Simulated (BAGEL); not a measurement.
**HF/cc-pVDZ (density fitting with qzvpp-jkfit) run of GaSiH5S (SMILES [SiH3][GaH][SH])**

Aim: the vertical ionisation energy of GaSiH5S at HF/cc-pVDZ (density fitting with qzvpp-jkfit), from 2 runs. 

Program for the calculation: BAGEL 1.2.2.

3 further runs of the same task are left out: 3 that didn't finish. Runs told in other sessions of the task aren't counted.

### Step 1. The structure to begin with

The species is GaSiH5S (8 atoms), meant as a singlet with charge 0. SMILES: `[SiH3][GaH][SH]`. The shape comes from GFN2-xTB, which is rough for such elements, and wasn't checked as a minimum. This is one conformer, not always the lowest.

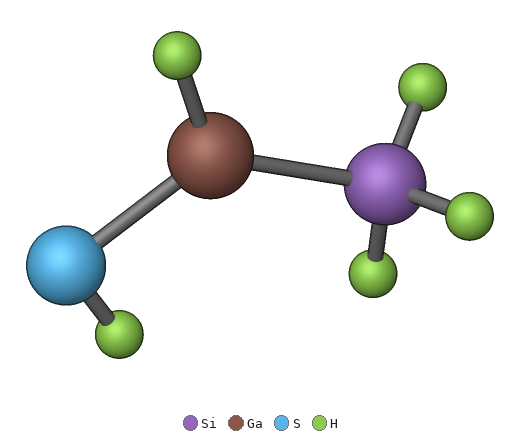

The structure, seen from a chosen angle (silicon purple, gallium brown, sulfur blue, hydrogen green).

### Step 2. A single-point energy at HF/cc-pVDZ (density fitting with qzvpp-jkfit)

The input, hf.json:

```json
{ "bagel": [

{
  "title": "molecule",
  "basis": "cc-pvdz.json",
  "df_basis": "qzvpp-jkfit",
  "angstrom": true,
  "geometry": [
    { "atom": "Si", "xyz": [      -0.779950,       0.905280,      -0.704400 ] },
    { "atom": "Ga", "xyz": [       0.908330,      -0.062100,       0.734600 ] },
    { "atom": "S", "xyz": [       1.161860,      -2.252020,       1.128710 ] },
    { "atom": "H", "xyz": [      -1.736630,      -0.161580,      -1.068390 ] },
    { "atom": "H", "xyz": [      -0.206750,       1.435250,      -1.952540 ] },
    { "atom": "H", "xyz": [      -1.531460,       1.978870,      -0.038070 ] },
    { "atom": "H", "xyz": [       2.034010,       0.737720,       1.574440 ] },
    { "atom": "H", "xyz": [       0.150580,      -2.581430,       0.325670 ] }
  ]
},

{ "title": "hf", "charge": 0 },

{ "title": "print", "file": "orbitals.molden", "orbitals": true }

]}
```

The basis set cc-pVDZ is read from a file made from the Basis Set Exchange's data (not shown).

On the command line:

```
$ BAGEL_NUM_THREADS=1 BAGEL hf.json > hf.out
```

Standard output:

```text
* using 1 threads per process

  ===============================================================
  ===============================================================

  *** Geometry ***

  { "atom" : "Si", "xyz" : [     -1.473892,      1.710731,     -1.331123 ] },
  { "atom" : "Ga", "xyz" : [      1.716495,     -0.117352,      1.388193 ] },
  { "atom" : "S", "xyz" : [      2.195597,     -4.255701,      2.132953 ] },
  { "atom" : "H", "xyz" : [     -3.281755,     -0.305342,     -2.018964 ] },
  { "atom" : "H", "xyz" : [     -0.390701,      2.712229,     -3.689766 ] },
  { "atom" : "H", "xyz" : [     -2.894040,      3.739522,     -0.071942 ] },
  { "atom" : "H", "xyz" : [      3.843722,      1.394089,      2.975260 ] },
  { "atom" : "H", "xyz" : [      0.284555,     -4.878196,      0.615427 ] },

  Number of auxiliary basis functions:      612

  Since a DF basis is specified, we compute 2- and 3-index integrals:
    o Being stored without compression. Storage requirement is 0.038 GB

  Number of basis functions:       88
  Number of electrons      :       66

    * METHOD: MOLECULE                             0.42

  *** RHF ***

  === Nuclear Repulsion ===
   307.2694076082

      * DIIS with orbital gradients will be used.

  === RHF iteration (cc-pvdz.json) ===
      0      -2612.55476942          0.00638117           0.16
      1      -2612.61260624          0.00236107           0.15
      2      -2612.61851396          0.00075647           0.16
      3      -2612.61927601          0.00014431           0.15
      4      -2612.61930365          0.00003793           0.16
      5      -2612.61930616          0.00000701           0.15
      6      -2612.61930626          0.00000214           0.15
      7      -2612.61930627          0.00000059           0.15
      8      -2612.61930627          0.00000018           0.15
      9      -2612.61930627          0.00000006           0.15
     10      -2612.61930627          0.00000001           0.15
     11      -2612.61930627          0.00000000           0.15
    * SCF iteration converged.

    * Permanent dipole moment:
           (    0.444104,    -0.444959,     0.406532) a.u.

    * METHOD: HF                                   2.16

    * METHOD: PRINT                                0.01

  ===============================================================
```

Wall time 2.8 s (1 thread of Arm Neoverse V2, shared host); peak memory 0.16 GiB.

### Step 3. The doublet cation

The input, input.json:

```json
{ "bagel" : [

{
  "title" : "molecule",
  "basis" : "cc-pvdz.json",
  "df_basis" : "qzvpp-jkfit",
  "angstrom" : true,
  "geometry" : [
    { "atom" : "Si", "xyz" : [   -0.779950,    0.905280,   -0.704400 ] },
    { "atom" : "Ga", "xyz" : [    0.908330,   -0.062100,    0.734600 ] },
    { "atom" : "S", "xyz" : [    1.161860,   -2.252020,    1.128710 ] },
    { "atom" : "H", "xyz" : [   -1.736630,   -0.161580,   -1.068390 ] },
    { "atom" : "H", "xyz" : [   -0.206750,    1.435250,   -1.952540 ] },
    { "atom" : "H", "xyz" : [   -1.531460,    1.978870,   -0.038070 ] },
    { "atom" : "H", "xyz" : [    2.034010,    0.737720,    1.574440 ] },
    { "atom" : "H", "xyz" : [    0.150580,   -2.581430,    0.325670 ] }
  ]
},
{ "title" : "uhf", "charge" : 1, "nopen" : 1 },
{ "title" : "print", "file" : "orbitals.molden", "orbitals" : true }

]}
```

The basis set cc-pVDZ is read from a file made from the Basis Set Exchange's data (not shown).

On the command line:

```
$ BAGEL_NUM_THREADS=1 BAGEL input.json > input.out
```

Standard output:

```text
* using 1 threads per process

  ===============================================================
  ===============================================================

  *** Geometry ***

  { "atom" : "Si", "xyz" : [     -1.473892,      1.710731,     -1.331123 ] },
  { "atom" : "Ga", "xyz" : [      1.716495,     -0.117352,      1.388193 ] },
  { "atom" : "S", "xyz" : [      2.195597,     -4.255701,      2.132953 ] },
  { "atom" : "H", "xyz" : [     -3.281755,     -0.305342,     -2.018964 ] },
  { "atom" : "H", "xyz" : [     -0.390701,      2.712229,     -3.689766 ] },
  { "atom" : "H", "xyz" : [     -2.894040,      3.739522,     -0.071942 ] },
  { "atom" : "H", "xyz" : [      3.843722,      1.394089,      2.975260 ] },
  { "atom" : "H", "xyz" : [      0.284555,     -4.878196,      0.615427 ] },

  Number of auxiliary basis functions:      612

  Since a DF basis is specified, we compute 2- and 3-index integrals:
    o Being stored without compression. Storage requirement is 0.038 GB

  Number of basis functions:       88
  Number of electrons      :       66

    * METHOD: MOLECULE                             0.44

  *** Open-shell HF ***

  === Nuclear Repulsion ===
   307.2694076082

      * DIIS with orbital gradients will be used.

  === UHF iteration (cc-pvdz.json) ===
      0      -2612.18290404          0.01395330           0.33
      1      -2612.25785742          0.00631362           0.32
      2      -2612.26886170          0.00271345           0.32
      3      -2612.27143665          0.00111196           0.33
      4      -2612.27228130          0.00028135           0.32
      5      -2612.27237650          0.00009982           0.32
      6      -2612.27239185          0.00004501           0.32
      7      -2612.27239687          0.00003202           0.32
      8      -2612.27240212          0.00002177           0.31
      9      -2612.27240528          0.00001752           0.33
     10      -2612.27240763          0.00001467           0.32
     11      -2612.27240935          0.00001181           0.32
     12      -2612.27241098          0.00000932           0.32
     13      -2612.27241190          0.00000778           0.32
     14      -2612.27241271          0.00000698           0.32
     15      -2612.27241343          0.00000624           0.32
     16      -2612.27241433          0.00000453           0.32
     17      -2612.27241473          0.00000183           0.32
     18      -2612.27241475          0.00000100           0.32
     19      -2612.27241476          0.00000051           0.32
     20      -2612.27241477          0.00000022           0.32
     21      -2612.27241477          0.00000011           0.32
     22      -2612.27241477          0.00000006           0.32
     23      -2612.27241477          0.00000005           0.32
     24      -2612.27241477          0.00000003           0.32
     25      -2612.27241477          0.00000002           0.32
     26      -2612.27241477          0.00000002           0.32
     27      -2612.27241477          0.00000001           0.32
     28      -2612.27241477          0.00000001           0.32
     29      -2612.27241477          0.00000001           0.32
     30      -2612.27241477          0.00000001           0.31
     31      -2612.27241477          0.00000001           0.31
    * SCF iteration converged.

    * S^2 (UHF) is 0.7776

    * Permanent dipole moment:
           (    1.002962,    -1.228679,     0.923911) a.u.

    * METHOD: UHF                                 10.54

    * METHOD: PRINT                                0.01

  ===============================================================
```

Wall time 11 s (1 thread of Arm Neoverse V2, shared host); peak memory 0.17 GiB.

### Step 4. Results

At HF/cc-pVDZ (density fitting with qzvpp-jkfit):

| quantity | value |
| --- | --- |
| singlet GaSiH5S: total energy | -2612.61931 Eh |
| singlet GaSiH5S: dipole moment | 1.90 D |
| singlet GaSiH5S: HOMO energy | -10.24 eV |
| singlet GaSiH5S: LUMO energy | 0.96 eV |
| singlet GaSiH5S: HOMO–LUMO gap | 11.21 eV |
| doublet cation: total energy | -2612.27241 Eh |
| doublet cation: ⟨S²⟩ | 0.778 |
| vertical ionisation energy (to the doublet cation) | 9.439 eV |

What this shows: The vertical ionisation energy comes to 9.44 eV (911 kJ/mol). The negative HOMO energy of the first species, 10.24 eV, lies 0.80 eV above that difference.
